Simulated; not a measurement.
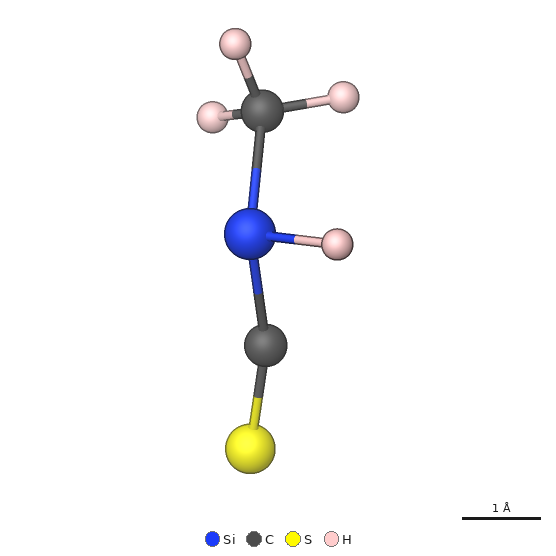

The picture shows a molecular structure as a ball-and-stick model. Every bond is drawn as one stick, whatever its order.

The geometry was computed by an optimisation with PBE-D4/def2-SVP. No frequency run is at hand to confirm it as a minimum.

Identify the structure.

It has 8 atoms: 2 carbon, 4 hydrogen, 1 sulfur and 1 silicon (C₂H₄SSi). The point group is C1. Coordination, clear cases only: 1 Si trigonal pyramidal; 1 C tetrahedral.

The run behind this (8 atoms in its input) took 18 s (wall time) on 2 threads of Intel Xeon 6975P-C. The host was shared with other jobs. The program was a development build.
